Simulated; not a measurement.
```tsv
atom	x (Å)	y (Å)	z (Å)
Si	-0.0273	0.3462	0.6626
F	-0.7176	-1.2174	-1.8561
C	1.1993	0.3069	-0.5156
H	0.0904	-0.9028	-1.4294
O	-1.6085	0.4754	0.3487
O	0.1930	0.0525	2.2332
H	2.2202	0.0876	-0.2287
H	1.0751	0.8779	-1.4298
H	-1.8466	0.1660	-0.5358
H	-0.5781	-0.1924	2.7510
```

The product side of a reaction path; geometry: PBE0-D4/def2-TZVP.

Theory: RKS PBE0-D4/def2-TZVPP.

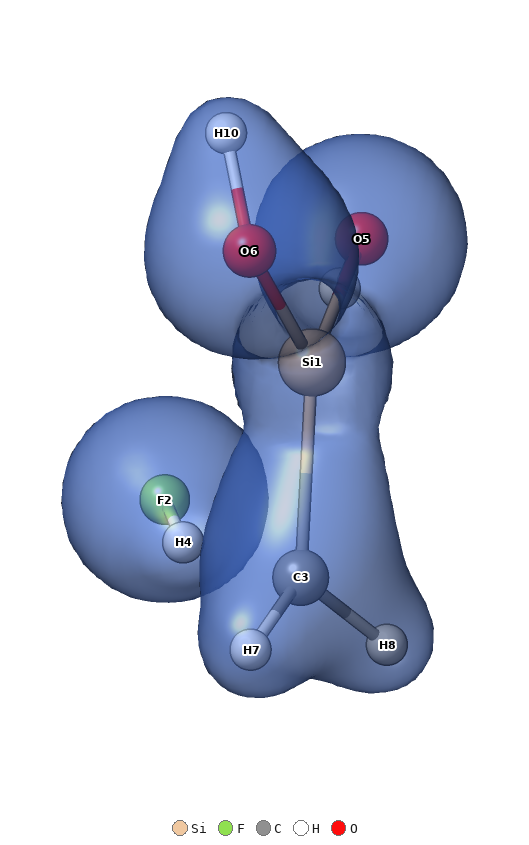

CH₄O₂Si···HF. Isosurface of the total electron density at 0.6 e/Å³ (blue), seen at an oblique angle.

How is the density connected at this value?

Answer. At this value the surface falls into two separate pieces. It bridges the sampled Si–O (1.61 Å), C–Si (1.70 Å) and O–H (0.96 Å) contacts, where the density stays above the isovalue. It is pinched off along the sampled C···H (1.88 Å) contacts. On the grid the lowest density along these lines, outside the cores, is 0.29 e/Å³ (C···H, 1.88 Å), 1.1 e/Å³ (Si–O, 1.61 Å), 1.1 e/Å³ (C–Si, 1.70 Å) and 2.5 e/Å³ (O–H, 0.96 Å).

Run time: the PBE0-D4/def2-TZVPP run behind this (10 atoms in its input) needed 2.6 s on 4 threads of Arm Neoverse V1. Command: `dft run in.yaml --threads 4 --pin off --events-out ev --progress --plain --max-ram 9574MiB`. The host was shared, so the time is rough. The program was a development build.
